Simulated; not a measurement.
## WNH$_{4}$F$_{5}$: molecular dynamics (part 1 of 5)

WNH$_{4}$F$_{5}$, computed with RKS PBE0-D4/def2-SVP.

It belongs to a series of runs on one base structure; here: dynamics from the highest image of the converged band. Figures and captions count atoms from 1; the log counts them from 0 in places.

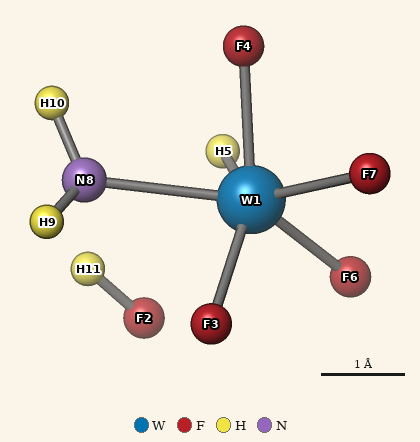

*The starting structure (ball-and-stick view, seen at a tilt; atoms are numbered from 1 in the order of the input). Sticks mark near contacts.*

### Input file
```yaml
crystal:
  periodic: [false, false, false]
  atoms:
    - { symbol: W, position_ang: [0.298497, 0.202452, -0.175979] }
    - { symbol: F, position_ang: [0.503631, -0.291619, 2.14859] }
    - { symbol: F, position_ang: [1.972453, -0.574597, 0.105916] }
    - { symbol: F, position_ang: [-0.37891, 1.736725, -0.993413] }
    - { symbol: H, position_ang: [-0.980783, 0.699067, 0.804473] }
    - { symbol: F, position_ang: [-0.613557, -1.378552, 0.10543] }
    - { symbol: F, position_ang: [0.353798, -0.295114, -1.968016] }
    - { symbol: "N", position_ang: [1.241924, 1.632732, 0.925818] }
    - { symbol: H, position_ang: [2.260859, 1.597829, 0.934544] }
    - { symbol: H, position_ang: [0.905688, 2.591156, 0.871279] }
    - { symbol: H, position_ang: [0.858597, 0.634721, 2.074357] }
basis:
  gaussian: { orbitals: def2-SVP }
hamiltonian:
  xc: pbe0
  dispersion: d4
md:
  timestep: 0.5
  n_steps: 200
  ensemble: nve
  temperature: 100.0
  initial_velocities: maxwell_boltzmann
  seed: 6011
```

Hardware: 4 threads of Arm Neoverse V2, 24 GiB of memory available, shared host.

Run as:
```bash
dft run input.yaml --threads 4 --pin off --max-ram 5120MiB --backend cpu --events-out ev --progress --plain --runs-dir out
```

### Log
```
Engine: dft, aarch64-unknown-linux-gnu
Functional definition: PBE0
  parameter a = 0.25
  parameter kappa = 0.804
  parameter beta = 0.06672455060314922
  exchange = (1 - a)*pbe_x(kappa = kappa, mu = beta*pi^2/3) + a*exact_x
  correlation = pbe_c(beta = beta)
1437 factors; integrals over basis functions are off by at most 5.2e-4 eV
mean field evaluation 1: about -16929.7805 eV, gradient 8.5e1 eV
mean field evaluation 2: about -16821.9364 eV, gradient 2.4e2 eV
mean field evaluation 4: about -16942.9098 eV, gradient 1.3e1 eV
mean field evaluation 8: about -16943.2846 eV, gradient 6.3e-1 eV
mean field evaluation 16: about -16943.2854 eV, gradient 7.1e-4 eV
mean field -16943.28536873 eV, -622.6542527295 hartree, gradient 4.4e-5 eV, S^2 0.000000; 0 other end points of the search recorded, 0 dependent functions left out
the calculation of the forces begins
reference -16943.28542388 eV, -622.6542547562 hartree; 35, 35 occupied and 101, 101 virtual orbitals, 1437 factors
md step     0: t =     0.00 fs  T =   100.0 K  F+E_penalty+E_count = -16943.49331020 eV  E_kin = 0.116334 eV  conserved = -16943.37697620 eV  (33 SCF iters)
these checks for a lower state are left out or cut short: starts, cluster_reference, orbital_swaps, neighbouring_geometries, increment
1437 factors; integrals over basis functions are off by at most 5.2e-4 eV
mean field -16943.28477229 eV, -622.6542308107 hartree, gradient 1.4e-5 eV, S^2 0.000000; 0 other end points of the search recorded, 0 dependent functions left out
the calculation of the forces begins
reference -16943.28482744 eV, -622.6542328376 hartree; 35, 35 occupied and 101, 101 virtual orbitals, 1437 factors
md step     1: t =     0.50 fs  T =    99.5 K  F+E_penalty+E_count = -16943.49274920 eV  E_kin = 0.115779 eV  conserved = -16943.37696987 eV  (38 SCF iters, 7 dispersion substeps)
[... from here on the SCF iterations and repeated set-up lines of each step are left out, up to the last step ...]
md step     2: t =     1.00 fs  T =    98.2 K  F+E_penalty+E_count = -16943.49115775 eV  E_kin = 0.114203 eV  conserved = -16943.37695474 eV  (38 SCF iters, 7 dispersion substeps)
md step     3: t =     1.50 fs  T =    96.1 K  F+E_penalty+E_count = -16943.48876860 eV  E_kin = 0.111832 eV  conserved = -16943.37693672 eV  (38 SCF iters, 7 dispersion substeps)
md step     4: t =     2.00 fs  T =    93.6 K  F+E_penalty+E_count = -16943.48586077 eV  E_kin = 0.108938 eV  conserved = -16943.37692257 eV  (38 SCF iters, 7 dispersion substeps)
md step     5: t =     2.50 fs  T =    90.9 K  F+E_penalty+E_count = -16943.48265510 eV  E_kin = 0.105738 eV  conserved = -16943.37691687 eV  (38 SCF iters, 7 dispersion substeps)
md step     6: t =     3.00 fs  T =    88.0 K  F+E_penalty+E_count = -16943.47924484 eV  E_kin = 0.102325 eV  conserved = -16943.37691945 eV  (38 SCF iters, 7 dispersion substeps)
md step     7: t =     3.50 fs  T =    84.8 K  F+E_penalty+E_count = -16943.47559513 eV  E_kin = 0.098669 eV  conserved = -16943.37692625 eV  (37 SCF iters, 7 dispersion substeps)
md step     8: t =     4.00 fs  T =    81.4 K  F+E_penalty+E_count = -16943.47160611 eV  E_kin = 0.094675 eV  conserved = -16943.37693124 eV  (37 SCF iters, 7 dispersion substeps)
md step     9: t =     4.50 fs  T =    77.6 K  F+E_penalty+E_count = -16943.46720582 eV  E_kin = 0.090276 eV  conserved = -16943.37692973 eV  (38 SCF iters, 7 dispersion substeps)
md step    10: t =     5.00 fs  T =    73.5 K  F+E_penalty+E_count = -16943.46242406 eV  E_kin = 0.085504 eV  conserved = -16943.37692002 eV  (38 SCF iters, 7 dispersion substeps)
md step    11: t =     5.50 fs  T =    69.2 K  F+E_penalty+E_count = -16943.45741539 eV  E_kin = 0.080511 eV  conserved = -16943.37690470 eV  (38 SCF iters, 7 dispersion substeps)
md step    12: t =     6.00 fs  T =    64.9 K  F+E_penalty+E_count = -16943.45242188 eV  E_kin = 0.075533 eV  conserved = -16943.37688853 eV  (38 SCF iters, 7 dispersion substeps)
md step    13: t =     6.50 fs  T =    60.9 K  F+E_penalty+E_count = -16943.44769806 eV  E_kin = 0.070821 eV  conserved = -16943.37687678 eV  (38 SCF iters, 7 dispersion substeps)
md step    14: t =     7.00 fs  T =    57.2 K  F+E_penalty+E_count = -16943.44342978 eV  E_kin = 0.066557 eV  conserved = -16943.37687279 eV  (38 SCF iters, 7 dispersion substeps)
md step    15: t =     7.50 fs  T =    54.0 K  F+E_penalty+E_count = -16943.43968079 eV  E_kin = 0.062804 eV  conserved = -16943.37687694 eV  (38 SCF iters, 7 dispersion substeps)
md step    16: t =     8.00 fs  T =    51.1 K  F+E_penalty+E_count = -16943.43638667 eV  E_kin = 0.059500 eV  conserved = -16943.37688646 eV  (38 SCF iters, 7 dispersion substeps)
md step    17: t =     8.50 fs  T =    48.6 K  F+E_penalty+E_count = -16943.43339876 eV  E_kin = 0.056502 eV  conserved = -16943.37689641 eV  (33 SCF iters, 7 dispersion substeps)
md step    18: t =     9.00 fs  T =    46.1 K  F+E_penalty+E_count = -16943.43056170 eV  E_kin = 0.053660 eV  conserved = -16943.37690164 eV  (38 SCF iters, 7 dispersion substeps)
md step    19: t =     9.50 fs  T =    43.7 K  F+E_penalty+E_count = -16943.42779366 eV  E_kin = 0.050895 eV  conserved = -16943.37689905 eV  (38 SCF iters, 7 dispersion substeps)
md step    20: t =    10.00 fs  T =    41.5 K  F+E_penalty+E_count = -16943.42513440 eV  E_kin = 0.048245 eV  conserved = -16943.37688909 eV  (38 SCF iters, 7 dispersion substeps)
md step    21: t =    10.50 fs  T =    39.4 K  F+E_penalty+E_count = -16943.42273694 eV  E_kin = 0.045861 eV  conserved = -16943.37687604 eV  (29 SCF iters, 7 dispersion substeps)
md step    22: t =    11.00 fs  T =    37.8 K  F+E_penalty+E_count = -16943.42080199 eV  E_kin = 0.043936 eV  conserved = -16943.37686599 eV  (29 SCF iters, 7 dispersion substeps)
md step    23: t =    11.50 fs  T =    36.6 K  F+E_penalty+E_count = -16943.41948375 eV  E_kin = 0.042620 eV  conserved = -16943.37686397 eV  (29 SCF iters, 7 dispersion substeps)
md step    24: t =    12.00 fs  T =    36.1 K  F+E_penalty+E_count = -16943.41881287 eV  E_kin = 0.041942 eV  conserved = -16943.37687129 eV  (28 SCF iters, 7 dispersion substeps)
md step    25: t =    12.50 fs  T =    35.9 K  F+E_penalty+E_count = -16943.41867624 eV  E_kin = 0.041791 eV  conserved = -16943.37688482 eV  (29 SCF iters, 7 dispersion substeps)
md step    26: t =    13.00 fs  T =    36.1 K  F+E_penalty+E_count = -16943.41886503 eV  E_kin = 0.041966 eV  conserved = -16943.37689859 eV  (29 SCF iters, 7 dispersion substeps)
md step    27: t =    13.50 fs  T =    36.3 K  F+E_penalty+E_count = -16943.41916659 eV  E_kin = 0.042260 eV  conserved = -16943.37690676 eV  (38 SCF iters, 7 dispersion substeps)
md step    28: t =    14.00 fs  T =    36.6 K  F+E_penalty+E_count = -16943.41945487 eV  E_kin = 0.042549 eV  conserved = -16943.37690625 eV  (38 SCF iters, 7 dispersion substeps)
md step    29: t =    14.50 fs  T =    36.8 K  F+E_penalty+E_count = -16943.41973804 eV  E_kin = 0.042840 eV  conserved = -16943.37689785 eV  (38 SCF iters, 7 dispersion substeps)
md step    30: t =    15.00 fs  T =    37.2 K  F+E_penalty+E_count = -16943.42014519 eV  E_kin = 0.043259 eV  conserved = -16943.37688607 eV  (38 SCF iters, 7 dispersion substeps)
md step    31: t =    15.50 fs  T =    37.8 K  F+E_penalty+E_count = -16943.42085997 eV  E_kin = 0.043984 eV  conserved = -16943.37687638 eV  (38 SCF iters, 7 dispersion substeps)
md step    32: t =    16.00 fs  T =    38.8 K  F+E_penalty+E_count = -16943.42203343 eV  E_kin = 0.045160 eV  conserved = -16943.37687353 eV  (38 SCF iters, 7 dispersion substeps)
md step    33: t =    16.50 fs  T =    40.3 K  F+E_penalty+E_count = -16943.42370918 eV  E_kin = 0.046830 eV  conserved = -16943.37687968 eV  (38 SCF iters, 7 dispersion substeps)
md step    34: t =    17.00 fs  T =    42.0 K  F+E_penalty+E_count = -16943.42578962 eV  E_kin = 0.048896 eV  conserved = -16943.37689354 eV  (38 SCF iters, 7 dispersion substeps)
md step    35: t =    17.50 fs  T =    44.0 K  F+E_penalty+E_count = -16943.42805579 eV  E_kin = 0.051145 eV  conserved = -16943.37691095 eV  (38 SCF iters, 7 dispersion substeps)
md step    36: t =    18.00 fs  T =    45.8 K  F+E_penalty+E_count = -16943.43023356 eV  E_kin = 0.053307 eV  conserved = -16943.37692613 eV  (33 SCF iters, 7 dispersion substeps)
md step    37: t =    18.50 fs  T =    47.4 K  F+E_penalty+E_count = -16943.43208300 eV  E_kin = 0.055149 eV  conserved = -16943.37693431 eV  (38 SCF iters, 7 dispersion substeps)
md step    38: t =    19.00 fs  T =    48.6 K  F+E_penalty+E_count = -16943.43347443 eV  E_kin = 0.056541 eV  conserved = -16943.37693334 eV  (38 SCF iters, 7 dispersion substeps)
md step    39: t =    19.50 fs  T =    49.4 K  F+E_penalty+E_count = -16943.43442022 eV  E_kin = 0.057495 eV  conserved = -16943.37692508 eV  (38 SCF iters, 7 dispersion substeps)
md step    40: t =    20.00 fs  T =    50.0 K  F+E_penalty+E_count = -16943.43504544 eV  E_kin = 0.058131 eV  conserved = -16943.37691454 eV  (38 SCF iters, 7 dispersion substeps)
md step    41: t =    20.50 fs  T =    50.4 K  F+E_penalty+E_count = -16943.43551004 eV  E_kin = 0.058602 eV  conserved = -16943.37690765 eV  (38 SCF iters, 7 dispersion substeps)
md step    42: t =    21.00 fs  T =    50.7 K  F+E_penalty+E_count = -16943.43591828 eV  E_kin = 0.059010 eV  conserved = -16943.37690817 eV  (38 SCF iters, 7 dispersion substeps)
md step    43: t =    21.50 fs  T =    51.0 K  F+E_penalty+E_count = -16943.43626052 eV  E_kin = 0.059345 eV  conserved = -16943.37691593 eV  (38 SCF iters, 7 dispersion substeps)
md step    44: t =    22.00 fs  T =    51.1 K  F+E_penalty+E_count = -16943.43641517 eV  E_kin = 0.059488 eV  conserved = -16943.37692716 eV  (38 SCF iters, 7 dispersion substeps)
md step    45: t =    22.50 fs  T =    50.9 K  F+E_penalty+E_count = -16943.43620750 eV  E_kin = 0.059271 eV  conserved = -16943.37693637 eV  (38 SCF iters, 7 dispersion substeps)
md step    46: t =    23.00 fs  T =    50.3 K  F+E_penalty+E_count = -16943.43549472 eV  E_kin = 0.058556 eV  conserved = -16943.37693902 eV  (38 SCF iters, 7 dispersion substeps)
md step    47: t =    23.50 fs  T =    49.3 K  F+E_penalty+E_count = -16943.43423615 eV  E_kin = 0.057303 eV  conserved = -16943.37693343 eV  (38 SCF iters, 7 dispersion substeps)
md step    48: t =    24.00 fs  T =    47.8 K  F+E_penalty+E_count = -16943.43251884 eV  E_kin = 0.055597 eV  conserved = -16943.37692155 eV  (38 SCF iters, 7 dispersion substeps)
md step    49: t =    24.50 fs  T =    46.1 K  F+E_penalty+E_count = -16943.43053033 eV  E_kin = 0.053623 eV  conserved = -16943.37690726 eV  (38 SCF iters, 7 dispersion substeps)
md step    50: t =    25.00 fs  T =    44.4 K  F+E_penalty+E_count = -16943.42849524 eV  E_kin = 0.051600 eV  conserved = -16943.37689536 eV  (38 SCF iters, 7 dispersion substeps)
md step    51: t =    25.50 fs  T =    42.7 K  F+E_penalty+E_count = -16943.42660087 eV  E_kin = 0.049712 eV  conserved = -16943.37688929 eV  (38 SCF iters, 7 dispersion substeps)
md step    52: t =    26.00 fs  T =    41.3 K  F+E_penalty+E_count = -16943.42494226 eV  E_kin = 0.048052 eV  conserved = -16943.37689026 eV  (38 SCF iters, 7 dispersion substeps)
md step    53: t =    26.50 fs  T =    40.1 K  F+E_penalty+E_count = -16943.42350507 eV  E_kin = 0.046609 eV  conserved = -16943.37689646 eV  (38 SCF iters, 7 dispersion substeps)
md step    54: t =    27.00 fs  T =    38.9 K  F+E_penalty+E_count = -16943.42219335 eV  E_kin = 0.045289 eV  conserved = -16943.37690398 eV  (34 SCF iters, 7 dispersion substeps)
md step    55: t =    27.50 fs  T =    37.8 K  F+E_penalty+E_count = -16943.42089031 eV  E_kin = 0.043982 eV  conserved = -16943.37690845 eV  (38 SCF iters, 7 dispersion substeps)
md step    56: t =    28.00 fs  T =    36.6 K  F+E_penalty+E_count = -16943.41952678 eV  E_kin = 0.042620 eV  conserved = -16943.37690697 eV  (38 SCF iters, 7 dispersion substeps)
md step    57: t =    28.50 fs  T =    35.4 K  F+E_penalty+E_count = -16943.41812669 eV  E_kin = 0.041227 eV  conserved = -16943.37689937 eV  (38 SCF iters, 7 dispersion substeps)
md step    58: t =    29.00 fs  T =    34.3 K  F+E_penalty+E_count = -16943.41680718 eV  E_kin = 0.039918 eV  conserved = -16943.37688892 eV  (38 SCF iters, 7 dispersion substeps)
md step    59: t =    29.50 fs  T =    33.4 K  F+E_penalty+E_count = -16943.41572863 eV  E_kin = 0.038848 eV  conserved = -16943.37688059 eV  (38 SCF iters, 7 dispersion substeps)
md step    60: t =    30.00 fs  T =    32.8 K  F+E_penalty+E_count = -16943.41501767 eV  E_kin = 0.038139 eV  conserved = -16943.37687876 eV  (38 SCF iters, 7 dispersion substeps)
md step    61: t =    30.50 fs  T =    32.5 K  F+E_penalty+E_count = -16943.41470070 eV  E_kin = 0.037816 eV  conserved = -16943.37688485 eV  (38 SCF iters, 7 dispersion substeps)
md step    62: t =    31.00 fs  T =    32.5 K  F+E_penalty+E_count = -16943.41468295 eV  E_kin = 0.037787 eV  conserved = -16943.37689639 eV  (38 SCF iters, 7 dispersion substeps)
md step    63: t =    31.50 fs  T =    32.6 K  F+E_penalty+E_count = -16943.41478565 eV  E_kin = 0.037877 eV  conserved = -16943.37690846 eV  (38 SCF iters, 7 dispersion substeps)
md step    64: t =    32.00 fs  T =    32.6 K  F+E_penalty+E_count = -16943.41482270 eV  E_kin = 0.037907 eV  conserved = -16943.37691584 eV  (38 SCF iters, 7 dispersion substeps)
md step    65: t =    32.50 fs  T =    32.5 K  F+E_penalty+E_count = -16943.41468094 eV  E_kin = 0.037765 eV  conserved = -16943.37691559 eV  (38 SCF iters, 7 dispersion substeps)
md step    66: t =    33.00 fs  T =    32.2 K  F+E_penalty+E_count = -16943.41436679 eV  E_kin = 0.037459 eV  conserved = -16943.37690800 eV  (38 SCF iters, 7 dispersion substeps)
md step    67: t =    33.50 fs  T =    31.9 K  F+E_penalty+E_count = -16943.41400156 eV  E_kin = 0.037105 eV  conserved = -16943.37689640 eV  (38 SCF iters, 7 dispersion substeps)
md step    68: t =    34.00 fs  T =    31.7 K  F+E_penalty+E_count = -16943.41377013 eV  E_kin = 0.036885 eV  conserved = -16943.37688550 eV  (38 SCF iters, 7 dispersion substeps)
md step    69: t =    34.50 fs  T =    31.8 K  F+E_penalty+E_count = -16943.41384685 eV  E_kin = 0.036967 eV  conserved = -16943.37687952 eV  (38 SCF iters, 7 dispersion substeps)
md step    70: t =    35.00 fs  T =    32.2 K  F+E_penalty+E_count = -16943.41432879 eV  E_kin = 0.037448 eV  conserved = -16943.37688059 eV  (38 SCF iters, 7 dispersion substeps)
md step    71: t =    35.50 fs  T =    32.9 K  F+E_penalty+E_count = -16943.41520221 eV  E_kin = 0.038314 eV  conserved = -16943.37688799 eV  (38 SCF iters, 7 dispersion substeps)
md step    72: t =    36.00 fs  T =    33.9 K  F+E_penalty+E_count = -16943.41635403 eV  E_kin = 0.039456 eV  conserved = -16943.37689822 eV  (34 SCF iters, 7 dispersion substeps)
md step    73: t =    36.50 fs  T =    35.0 K  F+E_penalty+E_count = -16943.41762456 eV  E_kin = 0.040718 eV  conserved = -16943.37690671 eV  (38 SCF iters, 7 dispersion substeps)
md step    74: t =    37.00 fs  T =    36.1 K  F+E_penalty+E_count = -16943.41887957 eV  E_kin = 0.041970 eV  conserved = -16943.37690947 eV  (38 SCF iters, 7 dispersion substeps)
md step    75: t =    37.50 fs  T =    37.1 K  F+E_penalty+E_count = -16943.42007251 eV  E_kin = 0.043168 eV  conserved = -16943.37690497 eV  (38 SCF iters, 7 dispersion substeps)
md step    76: t =    38.00 fs  T =    38.1 K  F+E_penalty+E_count = -16943.42126834 eV  E_kin = 0.044373 eV  conserved = -16943.37689503 eV  (38 SCF iters, 7 dispersion substeps)
md step    77: t =    38.50 fs  T =    39.3 K  F+E_penalty+E_count = -16943.42261566 eV  E_kin = 0.045731 eV  conserved = -16943.37688424 eV  (38 SCF iters, 7 dispersion substeps)
md step    78: t =    39.00 fs  T =    40.7 K  F+E_penalty+E_count = -16943.42427647 eV  E_kin = 0.047399 eV  conserved = -16943.37687778 eV  (38 SCF iters, 7 dispersion substeps)
md step    79: t =    39.50 fs  T =    42.5 K  F+E_penalty+E_count = -16943.42634585 eV  E_kin = 0.049466 eV  conserved = -16943.37687959 eV  (38 SCF iters, 7 dispersion substeps)
md step    80: t =    40.00 fs  T =    44.6 K  F+E_penalty+E_count = -16943.42879645 eV  E_kin = 0.051907 eV  conserved = -16943.37688931 eV  (38 SCF iters, 7 dispersion substeps)
md step    81: t =    40.50 fs  T =    46.9 K  F+E_penalty+E_count = -16943.43147847 eV  E_kin = 0.054575 eV  conserved = -16943.37690377 eV  (38 SCF iters, 7 dispersion substeps)
md step    82: t =    41.00 fs  T =    49.2 K  F+E_penalty+E_count = -16943.43417007 eV  E_kin = 0.057252 eV  conserved = -16943.37691781 eV  (38 SCF iters, 7 dispersion substeps)
md step    83: t =    41.50 fs  T =    51.3 K  F+E_penalty+E_count = -16943.43665754 eV  E_kin = 0.059731 eV  conserved = -16943.37692667 eV  (38 SCF iters, 7 dispersion substeps)
md step    84: t =    42.00 fs  T =    53.2 K  F+E_penalty+E_count = -16943.43880885 eV  E_kin = 0.061881 eV  conserved = -16943.37692789 eV  (38 SCF iters, 7 dispersion substeps)
md step    85: t =    42.50 fs  T =    54.7 K  F+E_penalty+E_count = -16943.44061128 eV  E_kin = 0.063689 eV  conserved = -16943.37692212 eV  (38 SCF iters, 7 dispersion substeps)
md step    86: t =    43.00 fs  T =    56.1 K  F+E_penalty+E_count = -16943.44216044 eV  E_kin = 0.065248 eV  conserved = -16943.37691269 eV  (38 SCF iters, 7 dispersion substeps)
md step    87: t =    43.50 fs  T =    57.3 K  F+E_penalty+E_count = -16943.44360774 eV  E_kin = 0.066704 eV  conserved = -16943.37690417 eV  (38 SCF iters, 7 dispersion substeps)
md step    88: t =    44.00 fs  T =    58.6 K  F+E_penalty+E_count = -16943.44508850 eV  E_kin = 0.068188 eV  conserved = -16943.37690077 eV  (37 SCF iters, 7 dispersion substeps)
md step    89: t =    44.50 fs  T =    60.0 K  F+E_penalty+E_count = -16943.44665820 eV  E_kin = 0.069754 eV  conserved = -16943.37690421 eV  (37 SCF iters, 7 dispersion substeps)
md step    90: t =    45.00 fs  T =    61.3 K  F+E_penalty+E_count = -16943.44826333 eV  E_kin = 0.071350 eV  conserved = -16943.37691339 eV  (34 SCF iters, 7 dispersion substeps)
md step    91: t =    45.50 fs  T =    62.6 K  F+E_penalty+E_count = -16943.44975787 eV  E_kin = 0.072833 eV  conserved = -16943.37692473 eV  (36 SCF iters, 7 dispersion substeps)
md step    92: t =    46.00 fs  T =    63.6 K  F+E_penalty+E_count = -16943.45096064 eV  E_kin = 0.074027 eV  conserved = -16943.37693361 eV  (36 SCF iters, 7 dispersion substeps)
md step    93: t =    46.50 fs  T =    64.3 K  F+E_penalty+E_count = -16943.45173068 eV  E_kin = 0.074795 eV  conserved = -16943.37693588 eV  (36 SCF iters, 7 dispersion substeps)
md step    94: t =    47.00 fs  T =    64.6 K  F+E_penalty+E_count = -16943.45203038 eV  E_kin = 0.075100 eV  conserved = -16943.37693018 eV  (36 SCF iters, 7 dispersion substeps)
md step    95: t =    47.50 fs  T =    64.5 K  F+E_penalty+E_count = -16943.45194653 eV  E_kin = 0.075028 eV  conserved = -16943.37691856 eV  (36 SCF iters, 7 dispersion substeps)
md step    96: t =    48.00 fs  T =    64.3 K  F+E_penalty+E_count = -16943.45165911 eV  E_kin = 0.074754 eV  conserved = -16943.37690553 eV  (36 SCF iters, 7 dispersion substeps)
md step    97: t =    48.50 fs  T =    64.0 K  F+E_penalty+E_count = -16943.45137075 eV  E_kin = 0.074475 eV  conserved = -16943.37689612 eV  (36 SCF iters, 7 dispersion substeps)
md step    98: t =    49.00 fs  T =    63.9 K  F+E_penalty+E_count = -16943.45122862 eV  E_kin = 0.074335 eV  conserved = -16943.37689360 eV  (36 SCF iters, 7 dispersion substeps)
md step    99: t =    49.50 fs  T =    63.9 K  F+E_penalty+E_count = -16943.45127301 eV  E_kin = 0.074375 eV  conserved = -16943.37689816 eV  (37 SCF iters, 7 dispersion substeps)
md step   100: t =    50.00 fs  T =    64.1 K  F+E_penalty+E_count = -16943.45143338 eV  E_kin = 0.074526 eV  conserved = -16943.37690724 eV  (37 SCF iters, 7 dispersion substeps)
md step   101: t =    50.50 fs  T =    64.2 K  F+E_penalty+E_count = -16943.45156852 eV  E_kin = 0.074652 eV  conserved = -16943.37691670 eV  (37 SCF iters, 7 dispersion substeps)
md step   102: t =    51.00 fs  T =    64.1 K  F+E_penalty+E_count = -16943.45153049 eV  E_kin = 0.074608 eV  conserved = -16943.37692277 eV  (37 SCF iters, 7 dispersion substeps)
md step   103: t =    51.50 fs  T =    63.9 K  F+E_penalty+E_count = -16943.45122347 eV  E_kin = 0.074300 eV  conserved = -16943.37692349 eV  (37 SCF iters, 7 dispersion substeps)
```

Time and hardware: the PBE0-D4/def2-SVP dynamics run behind this (11 atoms in its input) took 11 min of wall time on 4 threads of Arm Neoverse V2. The machine was shared, so the time is rough. The program was a development build.
